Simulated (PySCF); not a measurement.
## Rb₃N: frequency calculation

Rb₃N, computed with RKS-based PBE0, N def2-TZVP, Rb def2-TZVP with ECP28; non-relativistic Hamiltonian with a scalar-relativistic core potential; density fitting (PySCF 2.14.0).

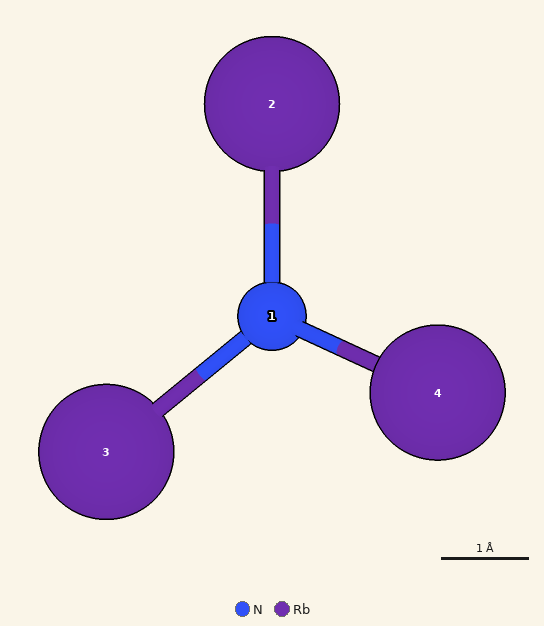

*The structure (ball-and-stick view, seen at a tilt; atoms are numbered from 1 in the order of the input). Sticks mark near contacts.*

Bond lengths as drawn: N–Rb 2.58 Å.

**The input**
```python
from pyscf import gto, scf, dft
mol = gto.M(atom='''
N      0.000000     0.000000     0.000000
Rb     2.581757     0.000000    -0.000010
Rb    -1.290878     2.235867     0.000005
Rb    -1.290878    -2.235867     0.000005''',
    basis={'N': 'def2-TZVP', 'Rb': 'def2-TZVP'},
    ecp={'Rb': 'def2-TZVP'},
    charge=0, spin=0)
mf = dft.RKS(mol, xc='PBE0')
mf.grids.atom_grid = (75, 302)
aux = {'N': 'def2-universal-JKFIT', 'Rb': 'def2-universal-JKFIT'}
mf = mf.density_fit(auxbasis=aux)
mf.conv_tol = 1e-09
mf.diis_space = 10
mf.max_cycle = 60
mf.verbose = 4
mf.kernel()
```

The script is an equivalent of the set-up of the self-consistent field. The run itself was carried out by a driver, which started from the orbitals of the step before it where there was one and computed the further properties.

Machine: 2 threads of Arm Neoverse V2, 24 GiB of memory available, shared host.

Launch command:
```bash
OMP_NUM_THREADS=2 python axn.py task.json out
```

**Log**
```
init E= -126.864833569173
  HOMO = -0.083148518340238  LUMO = -0.0373564075647331  gap/eV = 1.24607
cycle= 1 E= -126.864833569157  delta_E= 1.57e-11  |g|= 7.3e-06  |ddm|= 6.46e-06
  HOMO = -0.0831453850034666  LUMO = -0.0373561065185233  gap/eV = 1.24599
Extra cycle  E= -126.864833568274  delta_E= 8.83e-10  |g|= 5.61e-05  |ddm|= 4.93e-05
converged SCF energy = -126.864833568274
```

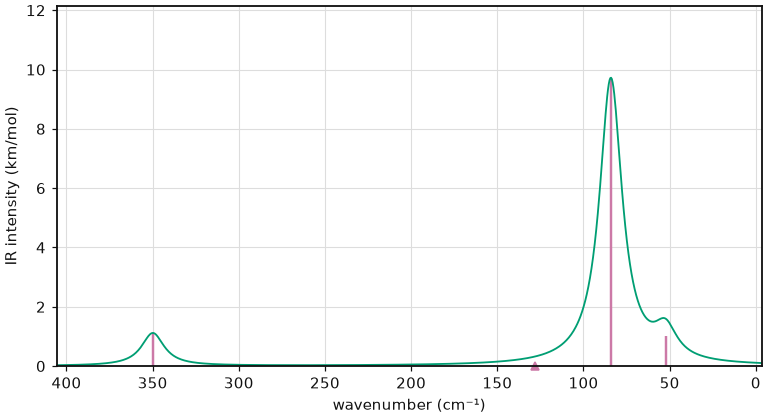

*Harmonic infrared spectrum, unscaled: sticks (degenerate modes added up, dark ones marked on the axis) with a Lorentzian envelope of 16 cm⁻¹ full width, scaled to the tallest stick.*

6 modes from 52 to 350 cm⁻¹, none imaginary. The strongest line is at 84 cm⁻¹ (9.7 km/mol). All modes, in cm⁻¹ (km/mol): 52 (0.5), 52 (0.5), 84 (9.7), 128 (0.0), 350 (0.6), 350 (0.6).

**Results in brief**

| quantity | value |
| --- | --- |
| outcome | converged |
| total energy | −126.864834 hartree |
| HOMO | −2.26 eV |
| LUMO | −1.02 eV |
| zero-point energy | 0.002317 hartree |
| dipole moment | 0.00 D |
| wavenumbers, lowest and highest | 52 and 350 cm⁻¹ |
| wall time | 63 s (CPU time 2 min) |
| peak memory | 1.4 GiB |
